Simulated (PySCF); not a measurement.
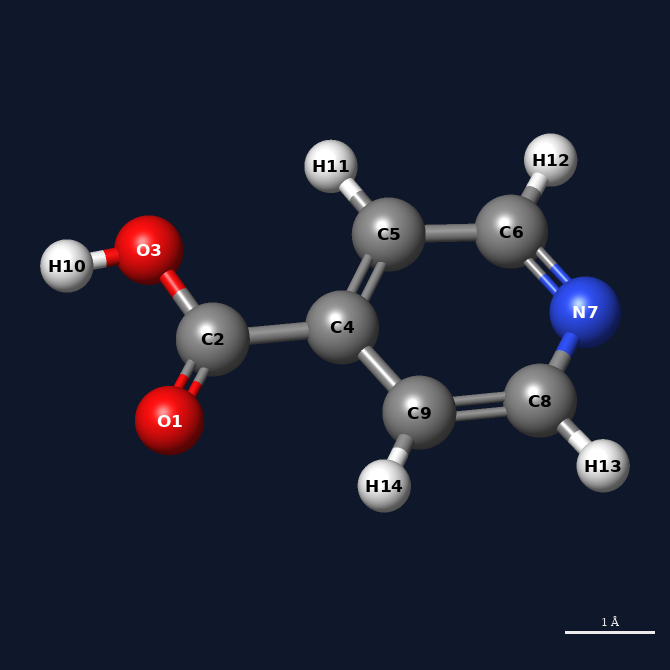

The computed structure is the end point of a PBE0-D3(BJ)/def2-SVP optimisation. No frequency run is at hand to confirm it as a minimum.

List the bonds and their lengths.

```tsv
bond	length (Å)	order
O1–C2	1.204	double
C2–O3	1.337	single
C2–C4	1.490	single
O3–H10	0.969	single
C4–C5	1.396	aromatic
C4–C9	1.395	aromatic
C5–C6	1.394	aromatic
C5–H11	1.091	single
C6–N7	1.330	aromatic
C6–H12	1.096	single
N7–C8	1.331	aromatic
C8–C9	1.393	aromatic
C8–H13	1.096	single
C9–H14	1.092	single
```

Run time: the PBE0-D3(BJ)/def2-SVP geometry optimisation behind this (14 atoms in its input) took 3.4 min of wall time on one thread (processor not recorded).
